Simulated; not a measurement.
**Geometry relaxation, with input and output: CH₄GaO**

- system: CH₄GaO, multiplicity 2
- method: B3LYP/def2-SVP, UKS

Figures and captions count atoms from 1; the log counts them from 0 in places.

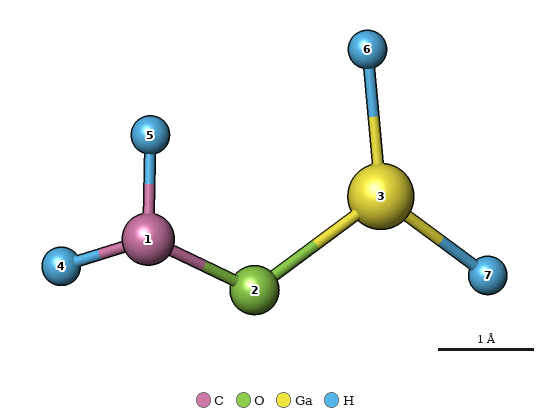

Fig. 1: The structure as given in the input (ball-and-stick view, seen at a tilt; atoms are numbered from 1 in the order of the input). Sticks mark near contacts. Bond lengths as drawn: C–H 1.10 Å, C–O 1.40 Å, Ga–H 1.55 to 1.56 Å and Ga–O 1.78 Å.

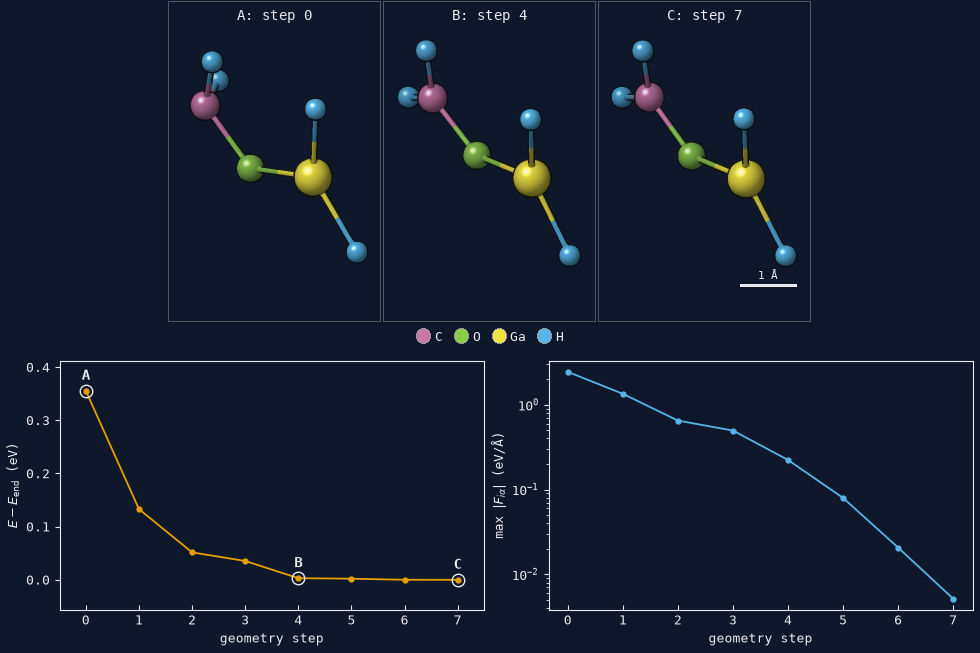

Fig. 2: Frames of the relaxation (ball-and-stick view, seen at a tilt) above the curves, on which the letters mark them (the first geometry is step 0 here and step 1 in the log).

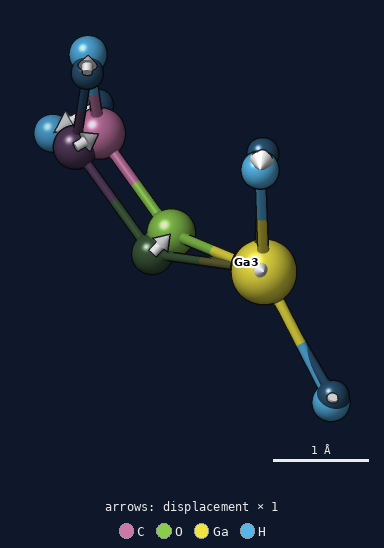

Fig. 3: Start (faint) and end (solid) with the displacements as white arrows, at true length (ball-and-stick view, seen at a tilt). The two geometries are laid on each other by the best rigid fit. Over 7 geometry steps the energy falls by 0.356 eV. The largest force component goes from 2.4 to 0.0051 eV/Å. The atom that moves furthest after the best rigid fit is H4 (0.56 Å). Largest moves by element: H 0.56 Å, C 0.30 Å, O 0.30 Å, Ga 0.13 Å. Among the contacts that change: C1–O2 1.402 → 1.328 Å, O2–Ga3 1.782 → 1.821 Å. Among the angles that change: H4–C1–H5 107.8° → 121.7°, C1–O2–Ga3 123.8° → 131.8°, O2–C1–H5 113.2° → 121.0°. (Atoms are counted from 1 in the order of the input.)

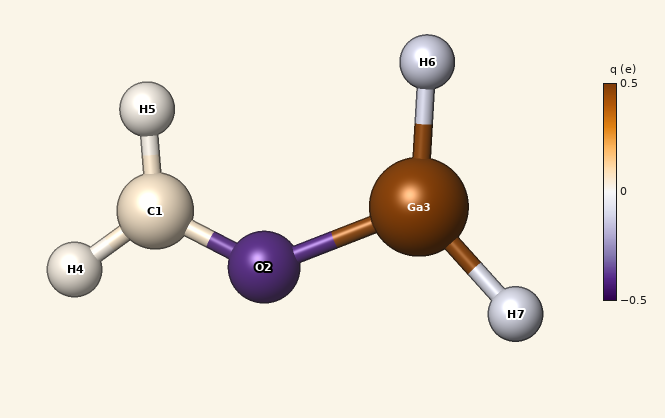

Fig. 4: Mulliken charges, as the colour of each atom (ball-and-stick view, seen at a tilt; atoms are numbered from 1 in the order of the input). By element: C +0.07, O −0.41, Ga +0.48 and H −0.11 to +0.03 e.

These pictures come from the run below.

## The input
```yaml
crystal:
  periodic: [false, false, false]
  atoms:
    - {symbol: C, position_ang: [-0.616800, 0.972600, -0.422900]}
    - {symbol: O, position_ang: [-0.705300, -0.273500, 0.213500]}
    - {symbol: Ga, position_ang: [0.703200, -1.302000, 0.579300]}
    - {symbol: H, position_ang: [-1.200200, 0.962000, -1.350600]}
    - {symbol: H, position_ang: [0.414200, 1.256200, -0.676600]}
    - {symbol: H, position_ang: [2.093900, -0.732800, 0.142900]}
    - {symbol: H, position_ang: [0.341700, -2.636700, 1.290100]}
basis:
  gaussian:
    orbitals: def2-SVP
magnetization:
  spin_polarized: true
  initial_magnetization: 1
hamiltonian:
  xc: {name: B3LYP}
relax: {}
```

Launched with:
```bash
dft run run.yaml --threads 1 --pin off --max-ram 3480MiB --events-out events.jsonl --progress --plain --runs-dir runs
```

## What the program printed
```
The last accepted step is kept in runs//last_step.txt (removed where the run ends without a failure and the disk answers)
Functional definition: B3LYP
  name "B3LYP"
  parameter a0 = 0.2
  parameter ax = 0.72
  parameter ac = 0.81
  exchange = (1 - a0 - ax)*slater_x + ax*b88_x + a0*exact_x
  correlation = (1 - ac)*vwn_rpa_c + ac*lyp_c
864 factors; integrals over basis functions are off by at most 3.7e-4 eV
mean field evaluation 1: about -55513.1639 eV, gradient 3.4e1 eV
mean field evaluation 2: about -55491.8392 eV, gradient 7.8e1 eV
mean field evaluation 4: about -55517.5150 eV, gradient 5.3e0 eV
mean field evaluation 8: about -55517.6241 eV, gradient 5.5e-2 eV
mean field evaluation 16: about -55517.6241 eV, gradient 2.9e-5 eV
mean field -55517.62408872 eV, -2040.2350540632 hartree, gradient 2.9e-5 eV, S^2 0.752361; 0 other end points of the search recorded, 0 dependent functions left out
the calculation of the forces begins
reference -55517.62431535 eV, -2040.2350623919 hartree; 25, 24 occupied and 55, 56 virtual orbitals, 864 factors
relax step   1: F+E_penalty+E_count = -55517.62408872 eV  Δ(F+E_penalty+E_count) = +0.000e0 eV  max|allowed force component| = 2.445e0 eV/Å  Δτ_max = 0.0000 Å  (28 SCF iters, accepted)
these checks for a lower state are left out or cut short: starts, cluster_reference, orbital_swaps, neighbouring_geometries, increment
864 factors; integrals over basis functions are off by at most 4.0e-4 eV
mean field -55517.84661263 eV, -2040.2432316663 hartree, gradient 1.8e-5 eV, S^2 0.752925; 0 other end points of the search recorded, 0 dependent functions left out
the calculation of the forces begins
reference -55517.84684151 eV, -2040.2432400772 hartree; 25, 24 occupied and 55, 56 virtual orbitals, 864 factors
relax step   2: F+E_penalty+E_count = -55517.84661263 eV  Δ(F+E_penalty+E_count) = -2.225e-1 eV  max|allowed force component| = 1.346e0 eV/Å  Δτ_max = 0.1932 Å  (32 SCF iters, accepted)
these checks for a lower state are left out or cut short: starts, cluster_reference, orbital_swaps, neighbouring_geometries, increment
864 factors; integrals over basis functions are off by at most 3.7e-4 eV
mean field -55517.92806520 eV, -2040.2462249929 hartree, gradient 7.3e-6 eV, S^2 0.753258; 0 other end points of the search recorded, 0 dependent functions left out
the calculation of the forces begins
reference -55517.92829543 eV, -2040.2462334537 hartree; 25, 24 occupied and 55, 56 virtual orbitals, 864 factors
relax step   3: F+E_penalty+E_count = -55517.92806520 eV  Δ(F+E_penalty+E_count) = -8.145e-2 eV  max|allowed force component| = 6.505e-1 eV/Å  Δτ_max = 0.0879 Å  (34 SCF iters, accepted)
these checks for a lower state are left out or cut short: starts, cluster_reference, orbital_swaps, neighbouring_geometries, increment
864 factors; integrals over basis functions are off by at most 3.9e-4 eV
mean field evaluation 32: about -55517.7698 eV, gradient 5.2e0 eV
mean field -55517.94417905 eV, -2040.2468171659 hartree, gradient 1.8e-5 eV, S^2 0.753679; 0 other end points of the search recorded, 0 dependent functions left out
the calculation of the forces begins
reference -55517.94441154 eV, -2040.2468257096 hartree; 25, 24 occupied and 55, 56 virtual orbitals, 864 factors
relax step   4: F+E_penalty+E_count = -55517.94417905 eV  Δ(F+E_penalty+E_count) = -1.611e-2 eV  max|allowed force component| = 4.956e-1 eV/Å  Δτ_max = 0.1405 Å  (32 SCF iters, accepted)
these checks for a lower state are left out or cut short: starts, cluster_reference, orbital_swaps, neighbouring_geometries, increment
864 factors; integrals over basis functions are off by at most 5.1e-4 eV
mean field -55517.97654832 eV, -2040.2480067145 hartree, gradient 2.1e-5 eV, S^2 0.753887; 0 other end points of the search recorded, 0 dependent functions left out
the calculation of the forces begins
reference -55517.97678120 eV, -2040.2480152727 hartree; 25, 24 occupied and 55, 56 virtual orbitals, 864 factors
relax step   5: F+E_penalty+E_count = -55517.97654832 eV  Δ(F+E_penalty+E_count) = -3.237e-2 eV  max|allowed force component| = 2.232e-1 eV/Å  Δτ_max = 0.1993 Å  (32 SCF iters, accepted)
these checks for a lower state are left out or cut short: starts, cluster_reference, orbital_swaps, neighbouring_geometries, increment
864 factors; integrals over basis functions are off by at most 5.2e-4 eV
mean field -55517.97756464 eV, -2040.2480440636 hartree, gradient 1.9e-5 eV, S^2 0.753933; 0 other end points of the search recorded, 0 dependent functions left out
the calculation of the forces begins
reference -55517.97779731 eV, -2040.2480526144 hartree; 25, 24 occupied and 55, 56 virtual orbitals, 864 factors
relax step   6: F+E_penalty+E_count = -55517.97756464 eV  Δ(F+E_penalty+E_count) = -1.016e-3 eV  max|allowed force component| = 7.953e-2 eV/Å  Δτ_max = 0.0635 Å  (32 SCF iters, accepted)
these checks for a lower state are left out or cut short: starts, cluster_reference, orbital_swaps, neighbouring_geometries, increment
864 factors; integrals over basis functions are off by at most 5.3e-4 eV
mean field -55517.97955874 eV, -2040.2481173455 hartree, gradient 1.9e-5 eV, S^2 0.753878; 0 other end points of the search recorded, 0 dependent functions left out
the calculation of the forces begins
reference -55517.97979130 eV, -2040.2481258919 hartree; 25, 24 occupied and 55, 56 virtual orbitals, 864 factors
relax step   7: F+E_penalty+E_count = -55517.97955874 eV  Δ(F+E_penalty+E_count) = -1.994e-3 eV  max|allowed force component| = 2.063e-2 eV/Å  Δτ_max = 0.0286 Å  (33 SCF iters, accepted)
these checks for a lower state are left out or cut short: starts, cluster_reference, orbital_swaps, neighbouring_geometries, increment
864 factors; integrals over basis functions are off by at most 5.3e-4 eV
mean field evaluation 64: about -55517.9797 eV, gradient 1.4e-5 eV
mean field -55517.97966973 eV, -2040.2481214243 hartree, gradient 1.4e-5 eV, S^2 0.753892; 0 other end points of the search recorded, 0 dependent functions left out
the calculation of the forces begins
reference -55517.97990234 eV, -2040.2481299727 hartree; 25, 24 occupied and 55, 56 virtual orbitals, 864 factors
relax step   8: F+E_penalty+E_count = -55517.97966973 eV  Δ(F+E_penalty+E_count) = -1.110e-4 eV  max|allowed force component| = 5.147e-3 eV/Å  Δτ_max = 0.0056 Å  (27 SCF iters, accepted)
864 factors; integrals over basis functions are off by at most 5.3e-4 eV
mean field -55517.97966973 eV, -2040.2481214243 hartree, gradient 1.4e-5 eV, S^2 0.753892; 1 other end points of the search recorded, 0 dependent functions left out
the calculation of the forces begins
reference -55517.97990234 eV, -2040.2481299727 hartree; 25, 24 occupied and 55, 56 virtual orbitals, 864 factors
Total energy: -55517.97990234 eV, -2040.2481299727 hartree
Atom 0 at    -0.553093     0.817528    -0.678973 Å, force     0.005147     0.002481    -0.001119 eV/Å
Atom 1 at    -0.555155    -0.343072    -0.033820 Å, force    -0.002299    -0.000381     0.000566 eV/Å
Atom 2 at     0.797353    -1.362777     0.635752 Å, force     0.001407    -0.001540     0.000218 eV/Å
Atom 3 at    -1.521502     1.226697    -0.980175 Å, force    -0.002439    -0.000726     0.000244 eV/Å
Atom 4 at     0.386372     1.340081    -0.898022 Å, force    -0.001841     0.000118    -0.000370 eV/Å
Atom 5 at     2.233704    -0.783958     0.421686 Å, force     0.000597    -0.000052     0.000476 eV/Å
Atom 6 at     0.243021    -2.648699     1.309252 Å, force    -0.000572     0.000100    -0.000015 eV/Å
Dipole moment:     0.206437     0.002283     0.014514 e Å
```

## Trajectory as extended XYZ (Å, eV, eV/Å), 8 frames, from step=1 to step=8
```
7
Properties=species:S:1:pos:R:3:forces:R:3 step=1 energy=-55517.62409
C    -0.6168    0.9726   -0.4229    0.4781  -2.4446  -0.3738
O    -0.7053   -0.2735    0.2135   -0.5227   1.9021  -0.5677
Ga    0.7032   -1.3020    0.5793    0.5632  -0.4321   0.2850
H    -1.2002    0.9620   -1.3506   -0.7732   0.4527   0.1483
H     0.4142    1.2562   -0.6766    0.2758   0.5423   0.5105
H     2.0939   -0.7328    0.1429    0.0242   0.0244  -0.0280
H     0.3417   -2.6367    1.2901   -0.0455  -0.0447   0.0257
7
Properties=species:S:1:pos:R:3:forces:R:3 step=2 energy=-55517.84661
C    -0.5756    0.8996   -0.5035   -0.4453  -0.7615  -0.6836
O    -0.6764   -0.3156    0.1371   -0.0671   1.3458  -0.6909
Ga    0.7313   -1.3255    0.6322    0.2764  -0.3066  -0.0420
H    -1.3488    1.0815   -1.3200    0.6999  -0.1705   1.0433
H     0.4400    1.3294   -0.6798   -0.4363  -0.1952   0.2190
H     2.1213   -0.7634    0.1771    0.0085   0.0240   0.0811
H     0.3388   -2.6603    1.3325   -0.0360   0.0640   0.0732
7
Properties=species:S:1:pos:R:3:forces:R:3 step=3 energy=-55517.92807
C    -0.5628    0.8641   -0.5420   -0.4365   0.2166  -0.6505
O    -0.6590   -0.3227    0.0747    0.0374   0.2004  -0.1434
Ga    0.7422   -1.3440    0.6043    0.1697  -0.2136   0.0856
H    -1.3916    1.1222   -1.2548    0.5715  -0.1520   0.6151
H     0.4329    1.3313   -0.6845   -0.2752  -0.1212   0.0670
H     2.1465   -0.7650    0.2155   -0.0341   0.0006   0.0305
H     0.3224   -2.6402    1.3625   -0.0327   0.0691  -0.0043
7
Properties=species:S:1:pos:R:3:forces:R:3 step=4 energy=-55517.94418
C    -0.5504    0.8363   -0.5878    0.0123  -0.3945   0.1574
O    -0.5560   -0.3540    0.0236   -0.2240   0.4956  -0.2911
Ga    0.8149   -1.3801    0.6250   -0.1008   0.0268  -0.0349
H    -1.4495    1.1251   -1.1360   -0.1270  -0.0017   0.0208
H     0.3916    1.3683   -0.7518    0.1346   0.0561   0.0010
H     2.1932   -0.7410    0.2599    0.0884  -0.1566   0.1181
H     0.1869   -2.6088    1.3428    0.2165  -0.0257   0.0288
7
Properties=species:S:1:pos:R:3:forces:R:3 step=5 energy=-55517.97655
C    -0.5599    0.8366   -0.6498   -0.2232   0.1084  -0.1413
O    -0.5445   -0.3412   -0.0401    0.0562  -0.0223   0.0443
Ga    0.8068   -1.3679    0.6230    0.0501   0.0422   0.0176
H    -1.5346    1.2061   -1.0017    0.1862  -0.0636   0.0717
H     0.3709    1.3609   -0.8999    0.0204  -0.0111   0.0220
H     2.2625   -0.8173    0.4304   -0.0825  -0.0010  -0.0197
H     0.2295   -2.6314    1.3138   -0.0074  -0.0525   0.0054
7
Properties=species:S:1:pos:R:3:forces:R:3 step=6 energy=-55517.97757
C    -0.5505    0.8247   -0.6768    0.0264  -0.0295   0.0145
O    -0.5503   -0.3381   -0.0363   -0.0795  -0.0385   0.0173
Ga    0.7876   -1.3742    0.6375    0.0616   0.0779  -0.0337
H    -1.5181    1.2255   -0.9930    0.0075  -0.0095   0.0079
H     0.3884    1.3505   -0.8898    0.0017   0.0039  -0.0030
H     2.2160   -0.7800    0.4086    0.0211  -0.0261   0.0155
H     0.2576   -2.6628    1.3255   -0.0388   0.0218  -0.0185
7
Properties=species:S:1:pos:R:3:forces:R:3 step=7 energy=-55517.97956
C    -0.5525    0.8151   -0.6780   -0.0080   0.0205  -0.0113
O    -0.5596   -0.3454   -0.0328    0.0206   0.0000   0.0004
Ga    0.7977   -1.3611    0.6338   -0.0096  -0.0134   0.0104
H    -1.5189    1.2274   -0.9805   -0.0078   0.0014  -0.0015
H     0.3885    1.3359   -0.8949    0.0007  -0.0036   0.0016
H     2.2332   -0.7804    0.4198   -0.0024   0.0011  -0.0021
H     0.2423   -2.6458    1.3084    0.0066  -0.0060   0.0024
7
Properties=species:S:1:pos:R:3:forces:R:3 step=8 energy=-55517.97967
C    -0.5531    0.8175   -0.6790    0.0051   0.0025  -0.0011
O    -0.5552   -0.3431   -0.0338   -0.0023  -0.0004   0.0006
Ga    0.7974   -1.3628    0.6358    0.0014  -0.0015   0.0002
H    -1.5215    1.2267   -0.9802   -0.0024  -0.0007   0.0002
H     0.3864    1.3401   -0.8980   -0.0018   0.0001  -0.0004
H     2.2337   -0.7840    0.4217    0.0006  -0.0001   0.0005
H     0.2430   -2.6487    1.3093   -0.0006   0.0001   0.0000
```

## Summary

| quantity | value |
| --- | --- |
| outcome | converged |
| total energy | −2040.248130 hartree |
| basis functions | 80 |
| largest force | 0.006 eV/Å |
| ⟨S²⟩ | 0.754 |
| SCF solution under orbital rotations | stable |
| dipole moment | 0.99 D |
| hardware | 1 thread of AMD EPYC (Zen 5), 64 GiB of memory available, shared host |
| wall time | 18 s |
| peak memory | 0.23 GiB |
